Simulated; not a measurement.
# Ligand exchange: C3H7Br + CuI → C3H7I + CuBr

Species: C3H7Br (2-bromopropane) `CC(C)Br`, singlet; CuI, singlet; C3H7I (2-iodopropane) `CC(C)I`, singlet; CuBr (copper(i) bromide), singlet. The partners trade Br for I: C–Br and Cu–I bonds give way to C–I and Cu–Br.

Shapes, held fixed at every level: PBE0-D4/def2-TZVP. Programs: an electronic-structure code. The zero-point and thermal change to 298 K, harmonic and unscaled (PBE0-D4/def2-TZVP), is -0.8 kJ/mol.

```tsv
level	kind	ΔH(298 K) (kJ/mol)
HF/def2-SVP	Hartree–Fock	+26.8
PBE-D4/def2-TZVPP	GGA	+16.0
B3LYP-D4/def2-TZVPP	global hybrid	+15.2
BHLYP-D4/def2-TZVPP	global hybrid	+16.8
PBE0-D4/def2-TZVPP	global hybrid	+17.2
r2SCAN0-D4/def2-TZVPP	global hybrid	+17.7
wB97X-V/def2-TZVPP	range-separated hybrid	+15.9
wB97M-V/def2-TZVPP	range-separated hybrid	+16.1
```

wB97M-V/def2-TZVPP gives ΔH(298 K) = +16.1 kJ/mol; the levels span +15.2 to +26.8. The median of the levels is +16.5. No measured value is set beside it here. For atoms past krypton def2 sets carry core potentials with scalar relativity. Relativity is left out for Br unless named.

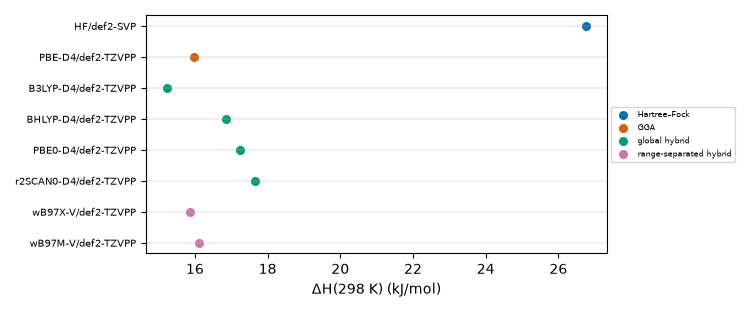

The values of the table, level by level.

Timing: 36 timed runs behind this (inputs of 2 to 11 atoms) took 0.7 s to 2.5 min of wall time each (median 3.2 s), on 2 to 4 threads of various AMD EPYC and Arm Neoverse processors. The hosts were shared with other jobs. The program was a development build.
